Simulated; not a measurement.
```xyz
6

Br    0.1197   -0.0059   -3.0264
F     0.2792    1.0959    1.2780
C    -0.0470    0.0014    0.5277
F     0.2524   -1.0985    1.2812
H    -1.1238    0.0142    0.3465
H     0.5193   -0.0069   -0.4070
```

Geometry: PBE0-D4/def2-TZVPD.

All numbers below come from an electronic-structure code, RKS PBE0-D4/def2-TZVPPD.

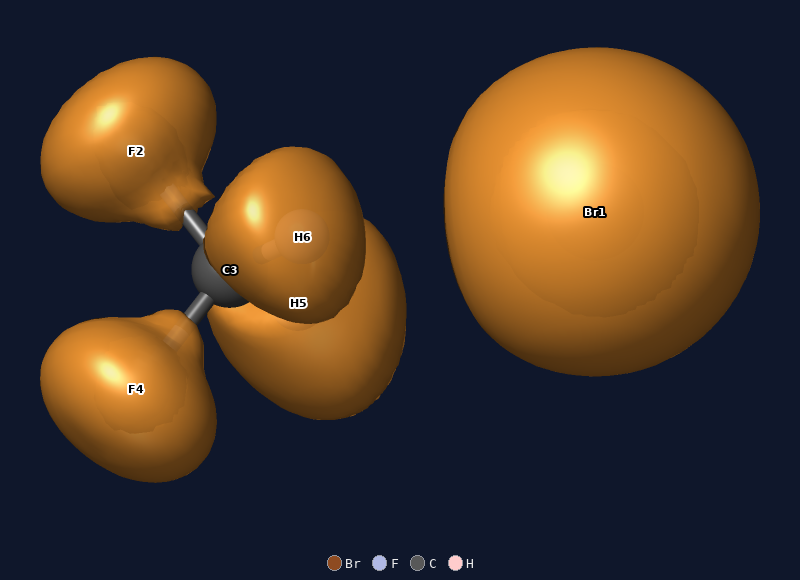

Br···CH2F2 (SMILES [Br-].FCF) (charge −1). Isosurface of the ELF at 0.75 (orange), seen at a tilt. Core shells and regions of very low density are left out.

What do the ELF domains correspond to?

Answer. The surface consists of two regions around hydrogen nuclei, two regions on F in which the atom's valence shell and bonds are merged and one region wrapped around Br (its valence shell).

Values along some short contacts:
Br1···H6 (2.65 Å): the ELF dips to about 0.10 between them (a weak contact between the two molecules). C–F (1.37 Å): the ELF peaks at about 0.85 between the atoms; a shared but strongly polarised pair.

Run time: the PBE0-D4/def2-TZVPPD run behind this (6 atoms in its input) took 0.8 s of wall time on 4 threads of AMD EPYC 9R45. The command was `dft run in.yaml --threads 4 --pin off --events-out ev --progress --plain --max-ram 9574MiB`. The host was shared with other jobs. The program was a development build.
